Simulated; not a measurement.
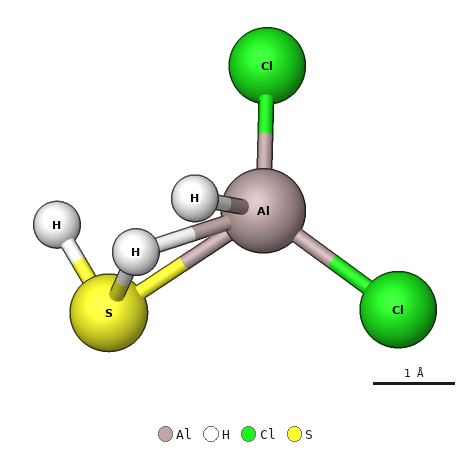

The structure as given in the input (ball-and-stick view, seen at a tilt). Sticks mark near contacts.

**AlH3SCl2: molecular dynamics (part 1 of 3)**

AlH3SCl2, computed with RKS r2SCAN-D4/def2-SVP.

It belongs to a series of runs on one base structure; here: dynamics from the highest image of the converged band.

### The input
```yaml
crystal:
  periodic: [false, false, false]
  atoms:
    - { symbol: Al, position_ang: [0.06503, -0.322043, -0.076202] }
    - { symbol: H, position_ang: [-0.0776, -0.086335, 1.584673] }
    - { symbol: Cl, position_ang: [1.866071, 0.44911, -0.826695] }
    - { symbol: Cl, position_ang: [-1.777029, -0.061583, -1.059573] }
    - { symbol: S, position_ang: [0.331654, -2.574023, 0.645809] }
    - { symbol: H, position_ang: [-1.004097, -2.794776, 0.600957] }
    - { symbol: H, position_ang: [0.095572, -1.253352, 1.530532] }
basis:
  gaussian: { orbitals: def2-SVP }
hamiltonian:
  xc: r2scan
  dispersion: d4
md:
  timestep: 0.5
  n_steps: 200
  ensemble: nve
  temperature: 100.0
  initial_velocities: maxwell_boltzmann
  seed: 2589
```

Run on 2 threads of Arm Neoverse V1, 24 GiB of memory available, shared host.

Launch command:
```bash
dft run input.yaml --threads 2 --pin off --max-ram 3072MiB --backend cpu --events-out ev --progress --plain --runs-dir out
```

### Output
```
Engine: dft, aarch64-unknown-linux-gnu
Functional definition: r2SCAN
  parameter k0 = 0.174
  parameter k1 = 0.065
  parameter a1 = 4.9479
  exchange = r2scan_x(k0 = k0, k1 = k1, a1 = a1)
  correlation = r2scan_c
962 factors; their error is unknown
mean field evaluation 1: about -42513.2335 eV, gradient 1.6e1 eV
mean field evaluation 2: about -42513.4083 eV, gradient 1.4e1 eV
mean field evaluation 4: about -42513.9411 eV, gradient 5.5e-1 eV
mean field evaluation 8: about -42513.8756 eV, gradient 7.7e-2 eV
mean field -42513.87562034 eV, -1562.3561121078 hartree, gradient 8.3e-5 eV, S^2 0.000000; 0 other end points of the search recorded, 0 dependent functions left out
the calculation of the forces begins
reference -42513.87562992 eV, -1562.3561124595 hartree; 33, 33 occupied and 54, 54 virtual orbitals, 962 factors
md step     0: t =     0.00 fs  T =   100.0 K  F+E_penalty+E_count = -42513.92483890 eV  E_kin = 0.064630 eV  conserved = -42513.86020890 eV  (25 SCF iters)
these checks for a lower state are left out or cut short: starts, cluster_reference, orbital_swaps, neighbouring_geometries, increment
962 factors; their error is unknown
mean field evaluation 16: about -42513.9406 eV, gradient 3.7e-1 eV
mean field -42513.87507116 eV, -1562.3560919256 hartree, gradient 2.2e-5 eV, S^2 0.000000; 0 other end points of the search recorded, 0 dependent functions left out
the calculation of the forces begins
reference -42513.87508074 eV, -1562.3560922775 hartree; 33, 33 occupied and 54, 54 virtual orbitals, 962 factors
md step     1: t =     0.50 fs  T =    99.1 K  F+E_penalty+E_count = -42513.92427814 eV  E_kin = 0.064072 eV  conserved = -42513.86020622 eV  (30 SCF iters)
[... from here on the SCF iterations and repeated set-up lines of each step are left out, up to the last step ...]
md step     2: t =     1.00 fs  T =    96.6 K  F+E_penalty+E_count = -42513.92265387 eV  E_kin = 0.062455 eV  conserved = -42513.86019876 eV  (30 SCF iters)
md step     3: t =     1.50 fs  T =    92.7 K  F+E_penalty+E_count = -42513.92008335 eV  E_kin = 0.059896 eV  conserved = -42513.86018732 eV  (30 SCF iters)
md step     4: t =     2.00 fs  T =    87.5 K  F+E_penalty+E_count = -42513.91674732 eV  E_kin = 0.056574 eV  conserved = -42513.86017300 eV  (30 SCF iters)
md step     5: t =     2.50 fs  T =    81.6 K  F+E_penalty+E_count = -42513.91287269 eV  E_kin = 0.052716 eV  conserved = -42513.86015707 eV  (30 SCF iters)
md step     6: t =     3.00 fs  T =    75.2 K  F+E_penalty+E_count = -42513.90871229 eV  E_kin = 0.048572 eV  conserved = -42513.86014071 eV  (30 SCF iters)
md step     7: t =     3.50 fs  T =    68.7 K  F+E_penalty+E_count = -42513.90452493 eV  E_kin = 0.044400 eV  conserved = -42513.86012535 eV  (30 SCF iters)
md step     8: t =     4.00 fs  T =    62.6 K  F+E_penalty+E_count = -42513.90055578 eV  E_kin = 0.040444 eV  conserved = -42513.86011182 eV  (30 SCF iters)
md step     9: t =     4.50 fs  T =    57.1 K  F+E_penalty+E_count = -42513.89702122 eV  E_kin = 0.036920 eV  conserved = -42513.86010089 eV  (23 SCF iters)
md step    10: t =     5.00 fs  T =    52.6 K  F+E_penalty+E_count = -42513.89409657 eV  E_kin = 0.034004 eV  conserved = -42513.86009305 eV  (23 SCF iters)
md step    11: t =     5.50 fs  T =    49.2 K  F+E_penalty+E_count = -42513.89190796 eV  E_kin = 0.031819 eV  conserved = -42513.86008859 eV  (23 SCF iters)
md step    12: t =     6.00 fs  T =    47.1 K  F+E_penalty+E_count = -42513.89052784 eV  E_kin = 0.030440 eV  conserved = -42513.86008753 eV  (23 SCF iters)
md step    13: t =     6.50 fs  T =    46.2 K  F+E_penalty+E_count = -42513.88997412 eV  E_kin = 0.029884 eV  conserved = -42513.86008963 eV  (23 SCF iters)
md step    14: t =     7.00 fs  T =    46.6 K  F+E_penalty+E_count = -42513.89021294 eV  E_kin = 0.030118 eV  conserved = -42513.86009472 eV  (23 SCF iters)
md step    15: t =     7.50 fs  T =    48.1 K  F+E_penalty+E_count = -42513.89116402 eV  E_kin = 0.031062 eV  conserved = -42513.86010213 eV  (23 SCF iters)
md step    16: t =     8.00 fs  T =    50.4 K  F+E_penalty+E_count = -42513.89271031 eV  E_kin = 0.032599 eV  conserved = -42513.86011117 eV  (23 SCF iters)
md step    17: t =     8.50 fs  T =    53.5 K  F+E_penalty+E_count = -42513.89470990 eV  E_kin = 0.034589 eV  conserved = -42513.86012087 eV  (23 SCF iters)
md step    18: t =     9.00 fs  T =    57.1 K  F+E_penalty+E_count = -42513.89701092 eV  E_kin = 0.036881 eV  conserved = -42513.86013007 eV  (27 SCF iters)
md step    19: t =     9.50 fs  T =    60.9 K  F+E_penalty+E_count = -42513.89946829 eV  E_kin = 0.039330 eV  conserved = -42513.86013795 eV  (30 SCF iters)
md step    20: t =    10.00 fs  T =    64.7 K  F+E_penalty+E_count = -42513.90195954 eV  E_kin = 0.041816 eV  conserved = -42513.86014335 eV  (29 SCF iters)
md step    21: t =    10.50 fs  T =    68.5 K  F+E_penalty+E_count = -42513.90440033 eV  E_kin = 0.044255 eV  conserved = -42513.86014560 eV  (29 SCF iters)
md step    22: t =    11.00 fs  T =    72.1 K  F+E_penalty+E_count = -42513.90675548 eV  E_kin = 0.046611 eV  conserved = -42513.86014445 eV  (29 SCF iters)
md step    23: t =    11.50 fs  T =    75.7 K  F+E_penalty+E_count = -42513.90904427 eV  E_kin = 0.048904 eV  conserved = -42513.86013979 eV  (28 SCF iters)
md step    24: t =    12.00 fs  T =    79.2 K  F+E_penalty+E_count = -42513.91133980 eV  E_kin = 0.051207 eV  conserved = -42513.86013257 eV  (28 SCF iters)
md step    25: t =    12.50 fs  T =    83.0 K  F+E_penalty+E_count = -42513.91375866 eV  E_kin = 0.053635 eV  conserved = -42513.86012347 eV  (29 SCF iters)
md step    26: t =    13.00 fs  T =    87.2 K  F+E_penalty+E_count = -42513.91644574 eV  E_kin = 0.056332 eV  conserved = -42513.86011408 eV  (29 SCF iters)
md step    27: t =    13.50 fs  T =    92.0 K  F+E_penalty+E_count = -42513.91955138 eV  E_kin = 0.059445 eV  conserved = -42513.86010613 eV  (29 SCF iters)
md step    28: t =    14.00 fs  T =    97.6 K  F+E_penalty+E_count = -42513.92320589 eV  E_kin = 0.063105 eV  conserved = -42513.86010130 eV  (29 SCF iters)
md step    29: t =    14.50 fs  T =   104.3 K  F+E_penalty+E_count = -42513.92749403 eV  E_kin = 0.067393 eV  conserved = -42513.86010110 eV  (29 SCF iters)
md step    30: t =    15.00 fs  T =   111.9 K  F+E_penalty+E_count = -42513.93243326 eV  E_kin = 0.072326 eV  conserved = -42513.86010688 eV  (29 SCF iters)
md step    31: t =    15.50 fs  T =   120.4 K  F+E_penalty+E_count = -42513.93795745 eV  E_kin = 0.077839 eV  conserved = -42513.86011864 eV  (29 SCF iters)
md step    32: t =    16.00 fs  T =   129.6 K  F+E_penalty+E_count = -42513.94391245 eV  E_kin = 0.083776 eV  conserved = -42513.86013622 eV  (29 SCF iters)
md step    33: t =    16.50 fs  T =   139.1 K  F+E_penalty+E_count = -42513.95006237 eV  E_kin = 0.089904 eV  conserved = -42513.86015876 eV  (29 SCF iters)
md step    34: t =    17.00 fs  T =   148.4 K  F+E_penalty+E_count = -42513.95611060 eV  E_kin = 0.095927 eV  conserved = -42513.86018363 eV  (29 SCF iters)
md step    35: t =    17.50 fs  T =   157.1 K  F+E_penalty+E_count = -42513.96174042 eV  E_kin = 0.101533 eV  conserved = -42513.86020708 eV  (29 SCF iters)
md step    36: t =    18.00 fs  T =   164.7 K  F+E_penalty+E_count = -42513.96667445 eV  E_kin = 0.106451 eV  conserved = -42513.86022386 eV  (29 SCF iters)
md step    37: t =    18.50 fs  T =   171.0 K  F+E_penalty+E_count = -42513.97075222 eV  E_kin = 0.110524 eV  conserved = -42513.86022825 eV  (27 SCF iters)
md step    38: t =    19.00 fs  T =   176.1 K  F+E_penalty+E_count = -42513.97401443 eV  E_kin = 0.113799 eV  conserved = -42513.86021504 eV  (29 SCF iters)
md step    39: t =    19.50 fs  T =   180.4 K  F+E_penalty+E_count = -42513.97677589 eV  E_kin = 0.116594 eV  conserved = -42513.86018143 eV  (29 SCF iters)
md step    40: t =    20.00 fs  T =   184.9 K  F+E_penalty+E_count = -42513.97965780 eV  E_kin = 0.119528 eV  conserved = -42513.86012939 eV  (29 SCF iters)
md step    41: t =    20.50 fs  T =   191.0 K  F+E_penalty+E_count = -42513.98354263 eV  E_kin = 0.123475 eV  conserved = -42513.86006788 eV  (29 SCF iters)
md step    42: t =    21.00 fs  T =   200.2 K  F+E_penalty+E_count = -42513.98942757 eV  E_kin = 0.129415 eV  conserved = -42513.86001239 eV  (29 SCF iters)
md step    43: t =    21.50 fs  T =   213.8 K  F+E_penalty+E_count = -42513.99818874 eV  E_kin = 0.138209 eV  conserved = -42513.85998024 eV  (29 SCF iters)
md step    44: t =    22.00 fs  T =   232.6 K  F+E_penalty+E_count = -42514.01031721 eV  E_kin = 0.150331 eV  conserved = -42513.85998577 eV  (28 SCF iters)
md step    45: t =    22.50 fs  T =   256.3 K  F+E_penalty+E_count = -42514.02571198 eV  E_kin = 0.165679 eV  conserved = -42513.86003335 eV  (29 SCF iters)
md step    46: t =    23.00 fs  T =   283.9 K  F+E_penalty+E_count = -42514.04362222 eV  E_kin = 0.183507 eV  conserved = -42513.86011483 eV  (28 SCF iters)
md step    47: t =    23.50 fs  T =   313.4 K  F+E_penalty+E_count = -42514.06277790 eV  E_kin = 0.202566 eV  conserved = -42513.86021197 eV  (28 SCF iters)
md step    48: t =    24.00 fs  T =   342.5 K  F+E_penalty+E_count = -42514.08167459 eV  E_kin = 0.221372 eV  conserved = -42513.86030217 eV  (29 SCF iters)
md step    49: t =    24.50 fs  T =   369.1 K  F+E_penalty+E_count = -42514.09892025 eV  E_kin = 0.238554 eV  conserved = -42513.86036630 eV  (28 SCF iters)
md step    50: t =    25.00 fs  T =   391.7 K  F+E_penalty+E_count = -42514.11353345 eV  E_kin = 0.253140 eV  conserved = -42513.86039321 eV  (29 SCF iters)
md step    51: t =    25.50 fs  T =   409.6 K  F+E_penalty+E_count = -42514.12511913 eV  E_kin = 0.264738 eV  conserved = -42513.86038101 eV  (29 SCF iters)
md step    52: t =    26.00 fs  T =   423.3 K  F+E_penalty+E_count = -42514.13389675 eV  E_kin = 0.273560 eV  conserved = -42513.86033701 eV  (29 SCF iters)
md step    53: t =    26.50 fs  T =   433.7 K  F+E_penalty+E_count = -42514.14059545 eV  E_kin = 0.280322 eV  conserved = -42513.86027295 eV  (29 SCF iters)
md step    54: t =    27.00 fs  T =   442.6 K  F+E_penalty+E_count = -42514.14626921 eV  E_kin = 0.286067 eV  conserved = -42513.86020237 eV  (29 SCF iters)
md step    55: t =    27.50 fs  T =   451.7 K  F+E_penalty+E_count = -42514.15208140 eV  E_kin = 0.291943 eV  conserved = -42513.86013818 eV  (29 SCF iters)
md step    56: t =    28.00 fs  T =   462.6 K  F+E_penalty+E_count = -42514.15909342 eV  E_kin = 0.299001 eV  conserved = -42513.86009239 eV  (26 SCF iters)
md step    57: t =    28.50 fs  T =   476.6 K  F+E_penalty+E_count = -42514.16807797 eV  E_kin = 0.308006 eV  conserved = -42513.86007206 eV  (28 SCF iters)
md step    58: t =    29.00 fs  T =   494.1 K  F+E_penalty+E_count = -42514.17939772 eV  E_kin = 0.319317 eV  conserved = -42513.86008029 eV  (28 SCF iters)
md step    59: t =    29.50 fs  T =   515.0 K  F+E_penalty+E_count = -42514.19294216 eV  E_kin = 0.332822 eV  conserved = -42513.86012001 eV  (28 SCF iters)
md step    60: t =    30.00 fs  T =   538.3 K  F+E_penalty+E_count = -42514.20810659 eV  E_kin = 0.347923 eV  conserved = -42513.86018377 eV  (28 SCF iters)
md step    61: t =    30.50 fs  T =   562.6 K  F+E_penalty+E_count = -42514.22388904 eV  E_kin = 0.363628 eV  conserved = -42513.86026123 eV  (28 SCF iters)
md step    62: t =    31.00 fs  T =   586.0 K  F+E_penalty+E_count = -42514.23905452 eV  E_kin = 0.378715 eV  conserved = -42513.86033988 eV  (28 SCF iters)
md step    63: t =    31.50 fs  T =   606.5 K  F+E_penalty+E_count = -42514.25235917 eV  E_kin = 0.391962 eV  conserved = -42513.86039702 eV  (29 SCF iters)
md step    64: t =    32.00 fs  T =   622.7 K  F+E_penalty+E_count = -42514.26287081 eV  E_kin = 0.402455 eV  conserved = -42513.86041603 eV  (29 SCF iters)
md step    65: t =    32.50 fs  T =   634.2 K  F+E_penalty+E_count = -42514.27024224 eV  E_kin = 0.409857 eV  conserved = -42513.86038526 eV  (29 SCF iters)
md step    66: t =    33.00 fs  T =   641.5 K  F+E_penalty+E_count = -42514.27488381 eV  E_kin = 0.414578 eV  conserved = -42513.86030602 eV  (28 SCF iters)
md step    67: t =    33.50 fs  T =   646.4 K  F+E_penalty+E_count = -42514.27793523 eV  E_kin = 0.417737 eV  conserved = -42513.86019842 eV  (28 SCF iters)
md step    68: t =    34.00 fs  T =   651.2 K  F+E_penalty+E_count = -42514.28095984 eV  E_kin = 0.420862 eV  conserved = -42513.86009776 eV  (28 SCF iters)
md step    69: t =    34.50 fs  T =   658.2 K  F+E_penalty+E_count = -42514.28542567 eV  E_kin = 0.425385 eV  conserved = -42513.86004072 eV  (28 SCF iters)
md step    70: t =    35.00 fs  T =   668.6 K  F+E_penalty+E_count = -42514.29216289 eV  E_kin = 0.432113 eV  conserved = -42513.86005025 eV  (28 SCF iters)
md step    71: t =    35.50 fs  T =   682.2 K  F+E_penalty+E_count = -42514.30102586 eV  E_kin = 0.440900 eV  conserved = -42513.86012551 eV  (28 SCF iters)
md step    72: t =    36.00 fs  T =   697.3 K  F+E_penalty+E_count = -42514.31091798 eV  E_kin = 0.450678 eV  conserved = -42513.86024004 eV  (27 SCF iters)
md step    73: t =    36.50 fs  T =   711.5 K  F+E_penalty+E_count = -42514.32018081 eV  E_kin = 0.459825 eV  conserved = -42513.86035543 eV  (29 SCF iters)
md step    74: t =    37.00 fs  T =   722.2 K  F+E_penalty+E_count = -42514.32716492 eV  E_kin = 0.466728 eV  conserved = -42513.86043698 eV  (29 SCF iters)
md step    75: t =    37.50 fs  T =   727.6 K  F+E_penalty+E_count = -42514.33074428 eV  E_kin = 0.470278 eV  conserved = -42513.86046643 eV  (27 SCF iters)
md step    76: t =    38.00 fs  T =   727.5 K  F+E_penalty+E_count = -42514.33059727 eV  E_kin = 0.470154 eV  conserved = -42513.86044302 eV  (29 SCF iters)
md step    77: t =    38.50 fs  T =   722.3 K  F+E_penalty+E_count = -42514.32721736 eV  E_kin = 0.466838 eV  conserved = -42513.86037950 eV  (29 SCF iters)
md step    78: t =    39.00 fs  T =   713.9 K  F+E_penalty+E_count = -42514.32171477 eV  E_kin = 0.461419 eV  conserved = -42513.86029547 eV  (29 SCF iters)
md step    79: t =    39.50 fs  T =   704.5 K  F+E_penalty+E_count = -42514.31551136 eV  E_kin = 0.455301 eV  conserved = -42513.86021079 eV  (29 SCF iters)
md step    80: t =    40.00 fs  T =   696.1 K  F+E_penalty+E_count = -42514.31002665 eV  E_kin = 0.449885 eV  conserved = -42513.86014127 eV  (29 SCF iters)
md step    81: t =    40.50 fs  T =   690.6 K  F+E_penalty+E_count = -42514.30642004 eV  E_kin = 0.446322 eV  conserved = -42513.86009812 eV  (27 SCF iters)
md step    82: t =    41.00 fs  T =   689.0 K  F+E_penalty+E_count = -42514.30540882 eV  E_kin = 0.445321 eV  conserved = -42513.86008737 eV  (28 SCF iters)
md step    83: t =    41.50 fs  T =   691.7 K  F+E_penalty+E_count = -42514.30716759 eV  E_kin = 0.447057 eV  conserved = -42513.86011041 eV  (29 SCF iters)
md step    84: t =    42.00 fs  T =   698.0 K  F+E_penalty+E_count = -42514.31130443 eV  E_kin = 0.451140 eV  conserved = -42513.86016474 eV  (29 SCF iters)
md step    85: t =    42.50 fs  T =   706.6 K  F+E_penalty+E_count = -42514.31690666 eV  E_kin = 0.456663 eV  conserved = -42513.86024330 eV  (28 SCF iters)
md step    86: t =    43.00 fs  T =   715.3 K  F+E_penalty+E_count = -42514.32265865 eV  E_kin = 0.462324 eV  conserved = -42513.86033446 eV  (28 SCF iters)
md step    87: t =    43.50 fs  T =   722.0 K  F+E_penalty+E_count = -42514.32703477 eV  E_kin = 0.466613 eV  conserved = -42513.86042218 eV  (28 SCF iters)
md step    88: t =    44.00 fs  T =   724.2 K  F+E_penalty+E_count = -42514.32856399 eV  E_kin = 0.468077 eV  conserved = -42513.86048662 eV  (29 SCF iters)
md step    89: t =    44.50 fs  T =   720.5 K  F+E_penalty+E_count = -42514.32614759 eV  E_kin = 0.465640 eV  conserved = -42513.86050778 eV  (29 SCF iters)
md step    90: t =    45.00 fs  T =   710.0 K  F+E_penalty+E_count = -42514.31937346 eV  E_kin = 0.458902 eV  conserved = -42513.86047120 eV  (29 SCF iters)
md step    91: t =    45.50 fs  T =   693.7 K  F+E_penalty+E_count = -42514.30873291 eV  E_kin = 0.448356 eV  conserved = -42513.86037653 eV  (29 SCF iters)
md step    92: t =    46.00 fs  T =   673.7 K  F+E_penalty+E_count = -42514.29562542 eV  E_kin = 0.435384 eV  conserved = -42513.86024124 eV  (28 SCF iters)
md step    93: t =    46.50 fs  T =   652.9 K  F+E_penalty+E_count = -42514.28207861 eV  E_kin = 0.421978 eV  conserved = -42513.86010110 eV  (28 SCF iters)
md step    94: t =    47.00 fs  T =   634.7 K  F+E_penalty+E_count = -42514.27020141 eV  E_kin = 0.410203 eV  conserved = -42513.85999863 eV  (27 SCF iters)
md step    95: t =    47.50 fs  T =   621.3 K  F+E_penalty+E_count = -42514.26153980 eV  E_kin = 0.401574 eV  conserved = -42513.85996591 eV  (29 SCF iters)
md step    96: t =    48.00 fs  T =   613.6 K  F+E_penalty+E_count = -42514.25659072 eV  E_kin = 0.396581 eV  conserved = -42513.86000992 eV  (29 SCF iters)
md step    97: t =    48.50 fs  T =   610.5 K  F+E_penalty+E_count = -42514.25469198 eV  E_kin = 0.394582 eV  conserved = -42513.86010949 eV  (28 SCF iters)
md step    98: t =    49.00 fs  T =   609.8 K  F+E_penalty+E_count = -42514.25433405 eV  E_kin = 0.394108 eV  conserved = -42513.86022579 eV  (29 SCF iters)
md step    99: t =    49.50 fs  T =   608.7 K  F+E_penalty+E_count = -42514.25374078 eV  E_kin = 0.393421 eV  conserved = -42513.86031966 eV  (29 SCF iters)
md step   100: t =    50.00 fs  T =   605.1 K  F+E_penalty+E_count = -42514.25146397 eV  E_kin = 0.391098 eV  conserved = -42513.86036587 eV  (29 SCF iters)
md step   101: t =    50.50 fs  T =   597.9 K  F+E_penalty+E_count = -42514.24677688 eV  E_kin = 0.386418 eV  conserved = -42513.86035865 eV  (29 SCF iters)
md step   102: t =    51.00 fs  T =   587.1 K  F+E_penalty+E_count = -42514.23977919 eV  E_kin = 0.379471 eV  conserved = -42513.86030790 eV  (29 SCF iters)
md step   103: t =    51.50 fs  T =   574.1 K  F+E_penalty+E_count = -42514.23125695 eV  E_kin = 0.371025 eV  conserved = -42513.86023165 eV  (29 SCF iters)
md step   104: t =    52.00 fs  T =   560.5 K  F+E_penalty+E_count = -42514.22240509 eV  E_kin = 0.362255 eV  conserved = -42513.86014982 eV  (29 SCF iters)
md step   105: t =    52.50 fs  T =   548.4 K  F+E_penalty+E_count = -42514.21451490 eV  E_kin = 0.354435 eV  conserved = -42513.86007990 eV  (29 SCF iters)
md step   106: t =    53.00 fs  T =   539.5 K  F+E_penalty+E_count = -42514.20869779 eV  E_kin = 0.348664 eV  conserved = -42513.86003428 eV  (29 SCF iters)
md step   107: t =    53.50 fs  T =   534.8 K  F+E_penalty+E_count = -42514.20568264 eV  E_kin = 0.345662 eV  conserved = -42513.86002030 eV  (29 SCF iters)
```

The r2SCAN-D4/def2-SVP dynamics run behind this (7 atoms in its input) took 12 min (wall time) on 2 threads of Arm Neoverse V1. The machine was shared, so the time is rough. The program was a development build.
